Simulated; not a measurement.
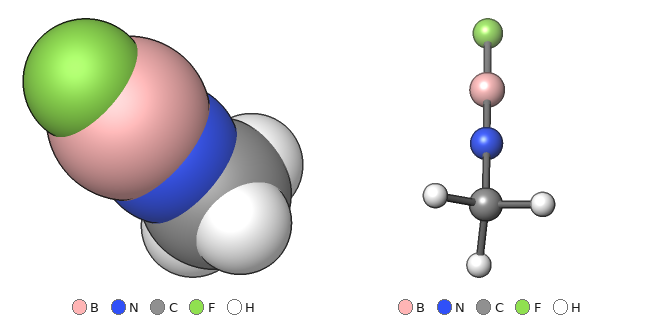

Both panels show the same species.

Computed geometry: PBE0-D4/def2-TZVP optimisation.

**Count the atoms of each element.**

CH3BFN, 7 atoms: 1 carbon, 3 hydrogen, 1 boron, 1 fluorine and 1 nitrogen.

**Count the bonded pairs by element.**

3 C–H, 1 B–N, 1 C–N, 1 B–F. Sticks follow a distance rule.

The parts below concern this one geometry. Atoms keep their numbers from picture to picture.

### Geometry

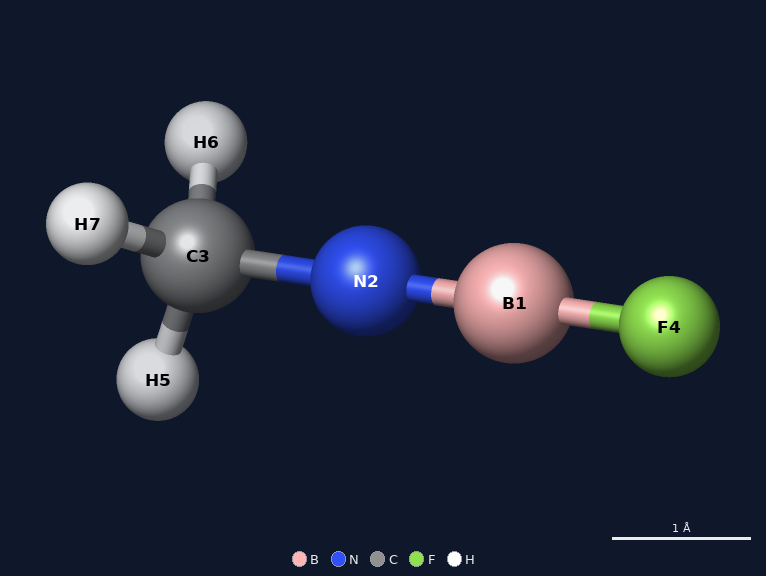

Atoms carry their numbers in the input.

Which atoms are bonded, and how long are the bonds?

| bond | length (Å) |
| --- | --- |
| B1–N2 | 1.233 |
| B1–F4 | 1.298 |
| N2–C3 | 1.404 |
| C3–H5 | 1.095 |
| C3–H6 | 1.095 |
| C3–H7 | 1.095 |

### Electronic properties

Properties computed with RKS PBE0-D4/def2-TZVP.

Predict the main results.

- dipole moment: 0.81 D
- harmonic zero-point energy: 128.3 kJ/mol
- dispersion correction: −7.2 kJ/mol

### Charges

The questions are on Mulliken charges. Level of theory: RKS PBE0-D4/def2-TZVP.

**Which atom carries the highest charge (most positive or least negative)?**

H5, H6, H7 (0.14 e).

**And the lowest?**

C3 (−0.28 e).

List the Mulliken charges.

| atom | value (e) |
| --- | --- |
| B1 | −0.01 |
| N2 | 0.12 |
| C3 | −0.28 |
| F4 | −0.24 |
| H5 | 0.14 |
| H6 | 0.14 |
| H7 | 0.14 |

### Thermal motion

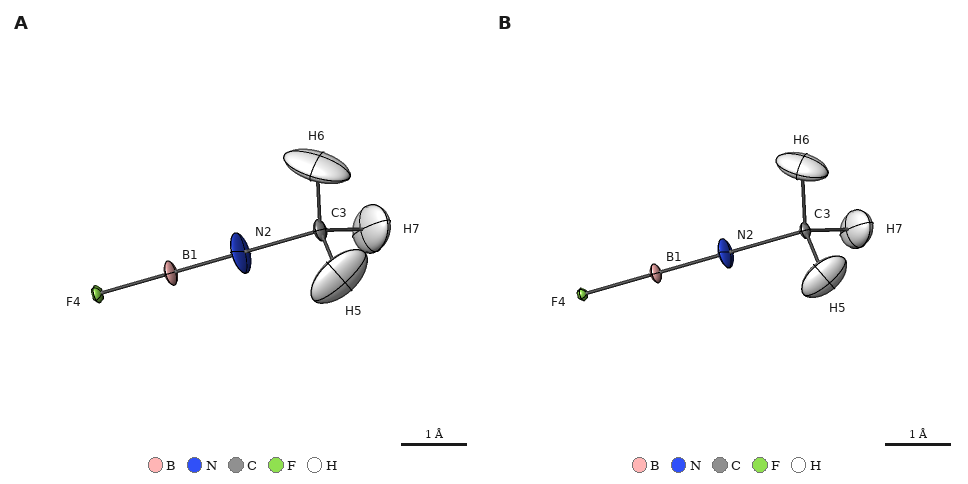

Displacement ellipsoids at the 50 % level, scaled by 1.5, from the internal vibrations of the free molecule (harmonic, no overall translation or rotation; no half-axis is drawn under 0.075 Å). Vibrations computed with RKS PBE0-D4/def2-TZVP. One panel is for 298 K, the other for 600 K.

**Which panel is for 600 K?**

A.

**How much does the mean-square displacement of N2 grow, and why?**

U_eq goes from 0.0068 to 0.0129 Å², a factor of 1.9. Modes below kT (417 cm⁻¹ at 600 K) grow about in proportion to T, and the lowest lies at 172 cm⁻¹; the mean-square amplitude of a mode is its zero-point value times coth(ħω/2kT), which comes close to 1 only above about 3kT.

Mulliken values depend strongly on the basis set and can even reverse the polarity of a bond.

Wall-clock times with 7 atoms in the input: PBE0-D4/def2-TZVP relaxation, 8 s; PBE0-D4/def2-TZVP vibrational analysis, 31 s. They ran on 4 threads of Arm Neoverse V1. Launch command: `dft run in.yaml --threads 4 --pin off --events-out ev --progress --plain --max-ram 9574MiB`. Each time covers all that its run computed. The hosts were shared, and the program was a development build.
